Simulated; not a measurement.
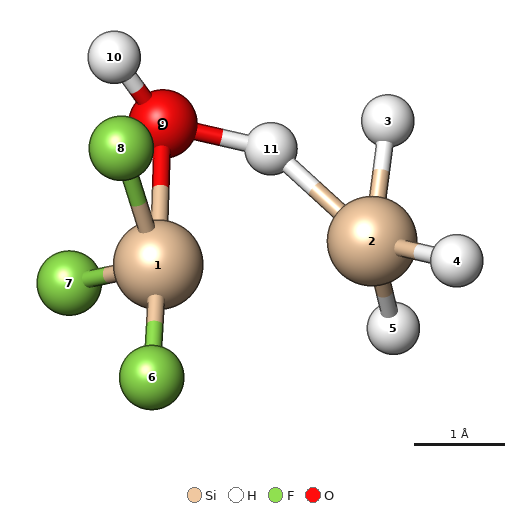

Fig. 1: The starting structure (ball-and-stick view, seen at an oblique angle; atoms are numbered from 1 in the order of the input). Bond lengths as drawn: F–Si 1.59 Å, H–O 1.01 to 1.25 Å, H–Si 1.46 to 1.60 Å and O–Si 1.98 Å.

## Si$_{2}$H$_{5}$OF$_{3}$: geometry relaxation

System: Si$_{2}$H$_{5}$OF$_{3}$.
Method: RKS BLYP/def2-SVP.

The input holds or restrains some coordinates. It belongs to a series of runs on one base structure; here: pulled along the bonds that form and break, towards end A. Figures and captions count atoms from 1; the log counts them from 0 in places.

### Input file
```yaml
crystal:
  periodic: [false, false, false]
  atoms:
    - { symbol: Si, position_ang: [0.0, 0.0, 0.0] }
    - { symbol: Si, position_ang: [0.0, 0.0, 2.57] }
    - { symbol: H, position_ang: [-1.3148, -0.4067, 3.0574] }
    - { symbol: H, position_ang: [1.0096, -0.9353, 3.0574] }
    - { symbol: H, position_ang: [0.3052, 1.342, 3.0574] }
    - { symbol: F, position_ang: [1.4994, 0.0, -0.5295] }
    - { symbol: F, position_ang: [-0.7489, 1.2974, -0.5295] }
    - { symbol: F, position_ang: [-0.7489, -1.2974, -0.5295] }
    - { symbol: O, position_ang: [-1.879, 0.006, 0.6243] }
    - { symbol: H, position_ang: [-2.4259, -0.6226, 0.0535] }
    - { symbol: H, position_ang: [-1.3879, 0.0044, 1.7744] }
basis:
  gaussian: { orbitals: def2-SVP }
hamiltonian:
  xc: blyp
relax:
  f_tol: 0.15
  max_steps: 25
  restrain:
    - { distance: [0, 8], at: 2.88, k: 30.0 }
    - { distance: [10, 1], at: 2.66, k: 30.0 }
    - { distance: [0, 1], at: 2.22, k: 30.0 }
    - { distance: [10, 8], at: 1.01, k: 30.0 }
```

Launch command:
```bash
dft run input.yaml --threads 4 --pin off --max-ram 5120MiB --backend cpu --events-out ev --progress --plain --runs-dir out
```

### Log
```
The last accepted step is kept in [file] (removed where the run ends without a failure and the disk answers)
Engine: dft, aarch64-unknown-linux-gnu
Functional definition: BLYP
  parameter beta = 0.0042
  parameter a = 0.04918
  parameter b = 0.132
  parameter c = 0.2533
  parameter d = 0.349
  exchange = b88_x(beta = beta)
  correlation = lyp_c(a = a, b = b, c = c, d = d)
1269 factors; their error is unknown
mean field evaluation 1: about -26010.1962 eV, gradient 7.8e1 eV
mean field evaluation 2: about -25890.6862 eV, gradient 2.2e2 eV
mean field evaluation 4: about -26019.9678 eV, gradient 1.6e1 eV
mean field evaluation 8: about -26020.3719 eV, gradient 2.2e-1 eV
mean field evaluation 16: about -26020.2783 eV, gradient 2.1e-3 eV
mean field -26020.27826121 eV, -956.2275889216 hartree, gradient 5.1e-5 eV, S^2 0.000000; 0 other end points of the search recorded, 0 dependent functions left out
the calculation of the forces begins
reference -26020.27859709 eV, -956.2276012646 hartree; 34, 34 occupied and 83, 83 virtual orbitals, 1269 factors
relax step   1: F+E_penalty+E_count = -26020.27826121 eV  Δ(F+E_penalty+E_count) = +0.000e0 eV  max|allowed force component| = 4.019e0 eV/Å  E_restraint = 31.71668644 eV  max|allowed force component, restraints' pulls added| = 3.445e1 eV/Å  Δτ_max = 0.0000 Å  (30 SCF iters, accepted)
  distance Si 0 - O 8 = 1.9800 Å
  distance H 10 - Si 1 = 1.5998 Å
  distance Si 0 - Si 1 = 2.5700 Å
  distance H 10 - O 8 = 1.2506 Å
these checks for a lower state are left out or cut short: starts, cluster_reference, orbital_swaps, neighbouring_geometries, increment
1269 factors; their error is unknown
mean field -26021.94729909 eV, -956.2889249322 hartree, gradient 2.3e-5 eV, S^2 0.000000; 0 other end points of the search recorded, 0 dependent functions left out
[... from here on the field's lines of each further geometry are left out, up to the last ...]
relax step   2: F+E_penalty+E_count = -26021.94729909 eV  Δ(F+E_penalty+E_count) = -1.669e0 eV  max|allowed force component| = 3.557e0 eV/Å  E_restraint = 17.27747169 eV  max|allowed force component, restraints' pulls added| = 2.417e1 eV/Å  Δτ_max = 0.1947 Å  (34 SCF iters, accepted)
relax step   3: F+E_penalty+E_count = -26022.56058103 eV  Δ(F+E_penalty+E_count) = -6.133e-1 eV  max|allowed force component| = 5.385e0 eV/Å  E_restraint = 7.35516395 eV  max|allowed force component, restraints' pulls added| = 1.565e1 eV/Å  Δτ_max = 0.1947 Å  (34 SCF iters, accepted)
relax step   4: F+E_penalty+E_count = -26022.99016861 eV  Δ(F+E_penalty+E_count) = -4.296e-1 eV  max|allowed force component| = 5.026e0 eV/Å  E_restraint = 1.98708028 eV  max|allowed force component, restraints' pulls added| = 9.089e0 eV/Å  Δτ_max = 0.1950 Å  (36 SCF iters, accepted)
relax step   5: F+E_penalty+E_count = -26023.75360764 eV  Δ(F+E_penalty+E_count) = -7.634e-1 eV  max|allowed force component| = 2.489e0 eV/Å  E_restraint = 0.18888925 eV  max|allowed force component, restraints' pulls added| = 2.076e0 eV/Å  Δτ_max = 0.1922 Å  (35 SCF iters, accepted)
relax step   6: F+E_penalty+E_count = -26024.25169700 eV  Δ(F+E_penalty+E_count) = -4.981e-1 eV  max|allowed force component| = 1.626e0 eV/Å  E_restraint = 0.04025569 eV  max|allowed force component, restraints' pulls added| = 6.468e-1 eV/Å  Δτ_max = 0.1941 Å  (30 SCF iters, accepted)
relax step   7: F+E_penalty+E_count = -26024.35173677 eV  Δ(F+E_penalty+E_count) = -1.000e-1 eV  max|allowed force component| = 1.392e0 eV/Å  E_restraint = 0.03496436 eV  max|allowed force component, restraints' pulls added| = 3.703e-1 eV/Å  Δτ_max = 0.2000 Å  (28 SCF iters, accepted)
relax step   8: F+E_penalty+E_count = -26024.38738325 eV  Δ(F+E_penalty+E_count) = -3.565e-2 eV  max|allowed force component| = 1.271e0 eV/Å  E_restraint = 0.03004905 eV  max|allowed force component, restraints' pulls added| = 1.941e-1 eV/Å  Δτ_max = 0.1176 Å  (28 SCF iters, accepted)
relax step   9: F+E_penalty+E_count = -26024.38838771 eV  Δ(F+E_penalty+E_count) = -1.004e-3 eV  max|allowed force component| = 1.134e0 eV/Å  E_restraint = 0.02734878 eV  max|allowed force component, restraints' pulls added| = 5.869e-1 eV/Å  Δτ_max = 0.1238 Å  (29 SCF iters, accepted)
relax step  10: F+E_penalty+E_count = -26024.39816445 eV  Δ(F+E_penalty+E_count) = -9.777e-3 eV  max|allowed force component| = 1.200e0 eV/Å  E_restraint = 0.02719446 eV  max|allowed force component, restraints' pulls added| = 1.649e-1 eV/Å  Δτ_max = 0.1287 Å  (29 SCF iters, accepted)
relax step  11: F+E_penalty+E_count = -26024.41225488 eV  Δ(F+E_penalty+E_count) = -1.409e-2 eV  max|allowed force component| = 1.415e0 eV/Å  E_restraint = 0.02729080 eV  max|allowed force component, restraints' pulls added| = 2.590e-1 eV/Å  Δτ_max = 0.1984 Å  (27 SCF iters, accepted)
relax step  12: F+E_penalty+E_count = -26024.41841825 eV  Δ(F+E_penalty+E_count) = -6.163e-3 eV  max|allowed force component| = 1.475e0 eV/Å  E_restraint = 0.02575351 eV  max|allowed force component, restraints' pulls added| = 3.503e-1 eV/Å  Δτ_max = 0.1281 Å  (29 SCF iters, accepted)
relax step  13: F+E_penalty+E_count = -26024.43272970 eV  Δ(F+E_penalty+E_count) = -1.431e-2 eV  max|allowed force component| = 1.390e0 eV/Å  E_restraint = 0.02500609 eV  max|allowed force component, restraints' pulls added| = 3.406e-1 eV/Å  Δτ_max = 0.1459 Å  (26 SCF iters, accepted)
relax step  14: F+E_penalty+E_count = -26024.44639293 eV  Δ(F+E_penalty+E_count) = -1.366e-2 eV  max|allowed force component| = 1.274e0 eV/Å  E_restraint = 0.02487600 eV  max|allowed force component, restraints' pulls added| = 3.193e-1 eV/Å  Δτ_max = 0.1037 Å  (29 SCF iters, accepted)
relax step  15: F+E_penalty+E_count = -26024.45531011 eV  Δ(F+E_penalty+E_count) = -8.917e-3 eV  max|allowed force component| = 1.275e0 eV/Å  E_restraint = 0.02640818 eV  max|allowed force component, restraints' pulls added| = 1.556e-1 eV/Å  Δτ_max = 0.1351 Å  (27 SCF iters, accepted)
the calculation of the forces begins
reference -26024.45858852 eV, -956.3812131166 hartree; 34, 34 occupied and 83, 83 virtual orbitals, 1269 factors
relax step  16: F+E_penalty+E_count = -26024.45825485 eV  Δ(F+E_penalty+E_count) = -2.945e-3 eV  max|allowed force component| = 1.245e0 eV/Å  E_restraint = 0.02677031 eV  max|allowed force component, restraints' pulls added| = 1.248e-1 eV/Å  Δτ_max = 0.0620 Å  (28 SCF iters, accepted)
```

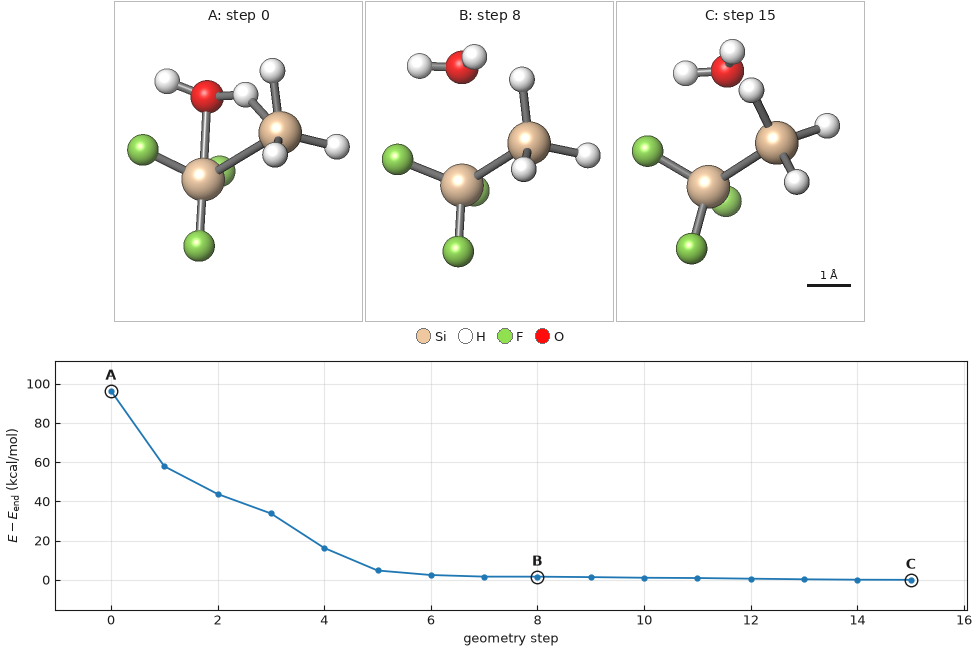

Fig. 2: Frames of the restrained relaxation (ball-and-stick view, seen at a tilt) above the curves, on which the letters mark them (the first geometry is step 0 here and step 1 in the log).

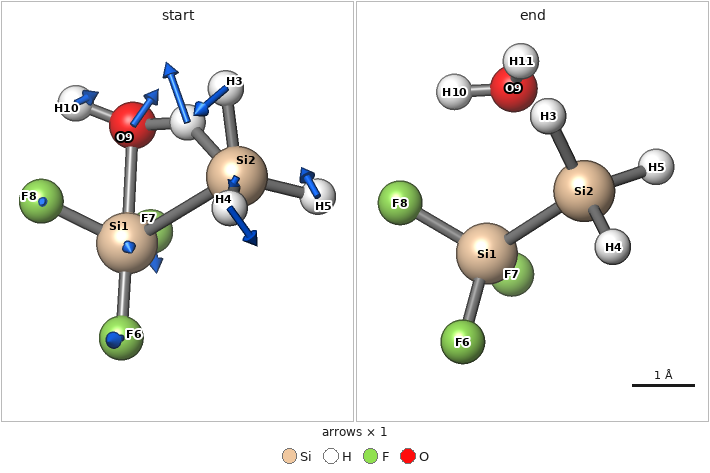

Fig. 3: Before (left) and after (right) the restrained relaxation, at one scale (ball-and-stick view, seen at a tilt). The blue arrows give the displacements, at true length. The atom that moves furthest after the best rigid fit is H11 (1.09 Å). Largest moves by element: H 1.09 Å, O 0.78 Å, F 0.73 Å, Si 0.28 Å. Distances before and after: Si2–H11 1.600 → 2.668 Å, Si1–O9 1.980 → 2.881 Å, Si1–Si2 2.570 → 2.257 Å, O9–H11 1.251 → 0.992 Å. Bonds break: Si1–O9 (1.98 → 2.88 Å), Si2–H11 (1.60 → 2.67 Å). Among the angles that change: H10–O9–H11 137.0° → 102.5°, Si2–Si1–F7 109.5° → 115.4°, F6–Si1–F8 109.5° → 104.5°. After 15 geometry steps the energy has fallen by 96.4 kcal/mol. Largest force component: 4 eV/Å at the start, 1.2 eV/Å at the end. (Atoms are counted from 1 in the order of the input.)

```
  distance Si 0 - O 8 = 2.8811 Å
  distance H 10 - Si 1 = 2.6676 Å
  distance Si 0 - Si 1 = 2.2574 Å
  distance H 10 - O 8 = 0.9920 Å
1269 factors; their error is unknown
mean field -26024.45825485 eV, -956.3812008545 hartree, gradient 1.2e-5 eV, S^2 0.000000; 1 other end points of the search recorded, 0 dependent functions left out
the calculation of the forces begins
reference -26024.45858852 eV, -956.3812131166 hartree; 34, 34 occupied and 83, 83 virtual orbitals, 1269 factors
Total energy: -26024.45858852 eV, -956.3812131166 hartree
Atom 0 at     0.271381    -0.050800     0.113956 Å, force     0.147788    -0.049827    -1.204138 eV/Å
Atom 1 at     0.137832    -0.001952     2.366917 Å, force     0.160603     0.051534     1.245425 eV/Å
Atom 2 at    -0.780436    -1.106932     2.829537 Å, force     0.056580     0.070107    -0.035140 eV/Å
Atom 3 at     1.493653    -0.265449     2.967952 Å, force    -0.076096     0.016690    -0.014915 eV/Å
Atom 4 at    -0.374849     1.319515     2.861882 Å, force     0.036373    -0.092617    -0.045283 eV/Å
Atom 5 at     1.771741    -0.496357    -0.361867 Å, force    -0.124765    -0.001974     0.042116 eV/Å
Atom 6 at    -0.006087     1.366753    -0.633107 Å, force    -0.009911    -0.030886     0.019084 eV/Å
Atom 7 at    -0.725883    -1.166154    -0.571469 Å, force     0.068603     0.071578     0.026728 eV/Å
Atom 8 at    -2.441061     0.337563     1.004289 Å, force    -0.009160    -0.309476     0.512523 eV/Å
Atom 9 at    -2.588318    -0.266658     0.248589 Å, force    -0.016698    -0.055515    -0.070671 eV/Å
Atom 10 at    -2.449173    -0.281730     1.779222 Å, force    -0.233318     0.330386    -0.475729 eV/Å
Dipole moment:    -0.279220    -0.261434     0.417396 e Å
```

### Trajectory as extended XYZ (Å, eV, eV/Å), 10 of the 16 frames kept, from step=1 to step=16
```
11
Properties=species:S:1:pos:R:3:forces:R:3 step=1 energy=-26020.27826
Si    0.0000    0.0000    0.0000   -2.2754   0.7248   3.1899
Si    0.0000    0.0000    2.5700    3.7214   0.5206  -0.5065
H    -1.3148   -0.4067    3.0574   -0.8382  -0.1857   0.6368
H     1.0096   -0.9353    3.0574    0.2712  -0.6171   0.3737
H     0.3052    1.3420    3.0574    0.0085   0.6125   0.4178
F     1.4994    0.0000   -0.5295    1.1409  -0.0817  -0.5329
F    -0.7489    1.2974   -0.5295    2.0041   3.2466  -2.6530
F    -0.7489   -1.2974   -0.5295    1.8370  -3.7929  -2.8616
O    -1.8790    0.0060    0.6243   -2.1588   0.5134   3.6516
H    -2.4259   -0.6226    0.0535    0.3081   0.3300   1.6978
H    -1.3879    0.0044    1.7744   -4.0188  -1.2704  -3.4136
11
Properties=species:S:1:pos:R:3:forces:R:3 step=3 energy=-26022.56058
Si    0.1570    0.0066    0.0875   -5.3848   0.5597   1.0556
Si    0.2436    0.0104    2.5377   -3.0822   0.6632  -1.3291
H    -1.2805   -0.3972    3.0460    1.6079   0.3084  -0.5160
H     1.0444   -0.9674    3.0787    1.7976  -1.7221   1.1187
H     0.3142    1.3600    3.0662    0.4826   0.7808   0.2974
F     1.5622   -0.0014   -0.5541    3.0115  -0.0916  -1.3513
F    -0.6948    1.2987   -0.5379    2.0469  -0.0329  -0.2599
F    -0.6995   -1.2994   -0.5358    1.6603  -0.1744  -0.1850
O    -2.1714    0.0403    0.7402   -1.7618   1.6655  -0.5192
H    -2.4313   -0.6368    0.0750    0.5822  -0.3005   1.4371
H    -1.7352   -0.0261    1.6024   -0.9604  -1.6560   0.2517
11
Properties=species:S:1:pos:R:3:forces:R:3 step=4 energy=-26022.99017
Si    0.2238    0.0111    0.1370   -5.0259   0.4382  -0.8819
Si    0.3255    0.0229    2.4947   -3.4825   0.3352  -0.0701
H    -1.2367   -0.3905    3.0307    1.8305   0.3166  -0.7306
H     1.0767   -0.9946    3.0966    1.4469  -1.2095   0.7790
H     0.3270    1.3726    3.0683    0.5692   0.5285   0.0985
F     1.6119   -0.0035   -0.5728    2.3898  -0.0984  -0.9884
F    -0.6571    1.2863   -0.5310    1.9676  -0.5944   0.4730
F    -0.6695   -1.2873   -0.5247    1.6235   0.4946   0.5949
O    -2.3643    0.0669    0.7508   -1.8562   1.3923  -1.0473
H    -2.4247   -0.6445    0.0796    0.5244  -0.2193   1.0592
H    -1.9038   -0.0517    1.5767    0.0127  -1.3837   0.7137
11
Properties=species:S:1:pos:R:3:forces:R:3 step=6 energy=-26024.25170
Si    0.2085    0.0405    0.1751   -0.3081   0.0053  -1.6258
Si    0.2562    0.0169    2.4453   -0.5164   0.0890   1.3960
H    -1.1331   -0.4097    2.9279    0.4086   0.0577  -0.1128
H     1.2043   -0.9719    3.0447    0.1527   0.0235  -0.1269
H     0.4691    1.3993    3.0085    0.1055  -0.1522  -0.1431
F     1.6972   -0.0283   -0.4867    0.0527  -0.0211   0.2098
F    -0.4940    1.3315   -0.5140    0.3539   0.1523   0.0661
F    -0.5690   -1.2790   -0.4393    0.2338  -0.0142   0.1945
O    -2.6238    0.1211    0.7211    0.3510  -0.3740   0.8202
H    -2.4482   -0.6403    0.1238   -0.1423   0.0959   0.1970
H    -2.2585   -0.1925    1.5996   -0.6914   0.1377  -0.8751
11
Properties=species:S:1:pos:R:3:forces:R:3 step=8 energy=-26024.38738
Si    0.1992    0.0687    0.1573   -0.1305  -0.1595  -1.0635
Si    0.1896    0.0385    2.4186    0.1175   0.1170   1.2705
H    -1.1210   -0.3967    3.0190    0.0579  -0.0030  -0.0554
H     1.2237   -0.9317    2.9128    0.0249   0.0488  -0.0592
H     0.4955    1.4181    2.9326    0.0044  -0.0765  -0.0234
F     1.7570   -0.0660   -0.2990    0.1729   0.0112  -0.0039
F    -0.3410    1.3892   -0.6086   -0.0084   0.0946  -0.0176
F    -0.5252   -1.2539   -0.4891   -0.0374   0.0248   0.0017
O    -2.6036    0.1095    0.8161    0.3105  -0.3460   0.5444
H    -2.6485   -0.5846    0.1267   -0.0341  -0.0122  -0.0224
H    -2.3169   -0.4034    1.6195   -0.4776   0.3008  -0.5713
11
Properties=species:S:1:pos:R:3:forces:R:3 step=9 energy=-26024.38839
Si    0.2179    0.0621    0.1479   -0.0672  -0.0640  -1.0428
Si    0.1720    0.0430    2.4065    0.2483   0.0318   1.1340
H    -1.1256   -0.4449    2.9867    0.0622  -0.0211   0.0325
H     1.2597   -0.8900    2.8568   -0.0422   0.0123   0.0395
H     0.4538    1.4159    2.9403   -0.0323  -0.0100  -0.0096
F     1.7958   -0.0825   -0.2509    0.0318   0.0136  -0.0212
F    -0.2848    1.3951   -0.6260   -0.0066   0.0366  -0.0287
F    -0.4994   -1.2500   -0.5197   -0.0097   0.0108  -0.0141
O    -2.5731    0.1243    0.8219    0.0978  -0.7916   0.2439
H    -2.7541   -0.6133    0.1844    0.1184   0.4322   0.2837
H    -2.3534   -0.3721    1.6578   -0.4004   0.3494  -0.6171
11
Properties=species:S:1:pos:R:3:forces:R:3 step=11 energy=-26024.41225
Si    0.2289    0.0081    0.1255    0.1502   0.0178  -1.0747
Si    0.1581    0.0127    2.3804    0.1812   0.1148   1.4151
H    -1.0438   -0.7097    2.9398    0.1136   0.0469  -0.0485
H     1.3712   -0.6989    2.9243   -0.0739   0.0699  -0.0630
H     0.1640    1.4363    2.8888   -0.0471  -0.2073  -0.0880
F     1.7942   -0.2001   -0.2985   -0.0664  -0.0176  -0.0264
F    -0.2220    1.3737   -0.6304   -0.0234  -0.0677   0.0013
F    -0.5685   -1.2561   -0.5496   -0.0393   0.0750  -0.0003
O    -2.5405    0.2106    0.9105    0.1659  -0.1085   0.5383
H    -2.6234   -0.4445    0.1915   -0.0550  -0.1662  -0.0631
H    -2.4093   -0.3444    1.7234   -0.3059   0.2430  -0.5909
11
Properties=species:S:1:pos:R:3:forces:R:3 step=13 energy=-26024.43273
Si    0.2671   -0.0263    0.1088    0.1392  -0.0634  -1.0859
Si    0.1408   -0.0048    2.3629    0.2000   0.0825   1.3898
H    -0.9536   -0.9087    2.8869    0.1378   0.0773  -0.0833
H     1.4362   -0.5142    2.9563   -0.1501   0.0918  -0.0706
H    -0.1028    1.4050    2.8453    0.0127  -0.2056  -0.0588
F     1.8158   -0.3082   -0.3352   -0.1077  -0.0214   0.0000
F    -0.1285    1.3616   -0.6395   -0.0282  -0.0541   0.0067
F    -0.6032   -1.2400   -0.5724    0.0155   0.0974   0.0083
O    -2.4574    0.2820    0.9797   -0.0547  -0.5724   0.4519
H    -2.6628   -0.3346    0.2410    0.0441   0.1126   0.1192
H    -2.4426   -0.3240    1.7722   -0.2086   0.4553  -0.6772
11
Properties=species:S:1:pos:R:3:forces:R:3 step=14 energy=-26024.44639
Si    0.2706   -0.0417    0.1162    0.0990  -0.0254  -1.1237
Si    0.1426   -0.0051    2.3702    0.2068   0.0479   1.2744
H    -0.8958   -0.9884    2.8545    0.0908   0.0674  -0.0357
H     1.4639   -0.4231    2.9667   -0.1082   0.0368  -0.0294
H    -0.1980    1.3754    2.8589   -0.0018  -0.1198  -0.0449
F     1.8004   -0.3649   -0.3594   -0.0776  -0.0321   0.0247
F    -0.1071    1.3526   -0.6276   -0.0125  -0.0084  -0.0161
F    -0.6429   -1.2300   -0.5545    0.0259   0.0625   0.0090
O    -2.4524    0.3124    0.9784    0.0110  -0.4411   0.6169
H    -2.6348   -0.3008    0.2369   -0.0018  -0.0203  -0.0417
H    -2.4377   -0.2988    1.7656   -0.2315   0.4325  -0.6337
11
Properties=species:S:1:pos:R:3:forces:R:3 step=16 energy=-26024.45826
Si    0.2714   -0.0508    0.1140    0.1478  -0.0498  -1.2041
Si    0.1378   -0.0020    2.3669    0.1606   0.0515   1.2454
H    -0.7804   -1.1069    2.8295    0.0566   0.0701  -0.0351
H     1.4937   -0.2654    2.9680   -0.0761   0.0167  -0.0149
H    -0.3748    1.3195    2.8619    0.0364  -0.0926  -0.0453
F     1.7717   -0.4964   -0.3619   -0.1248  -0.0020   0.0421
F    -0.0061    1.3668   -0.6331   -0.0099  -0.0309   0.0191
F    -0.7259   -1.1662   -0.5715    0.0686   0.0716   0.0267
O    -2.4411    0.3376    1.0043   -0.0092  -0.3095   0.5125
H    -2.5883   -0.2667    0.2486   -0.0167  -0.0555  -0.0707
H    -2.4492   -0.2817    1.7792   -0.2333   0.3304  -0.4757
```

### Summary

- outcome: converged under the restraints of the input
- total energy: −26024.4586 eV
- mean-field energy: −26024.4586 eV
- largest force (length of the vector) at the end, held atoms and coordinates included: 1.257 eV/Å
- hardware: 4 threads of Arm Neoverse V1, 24 GiB of memory available, shared host
- wall time: 22 s (CPU time 82 s)
- peak memory: 0.17 GiB
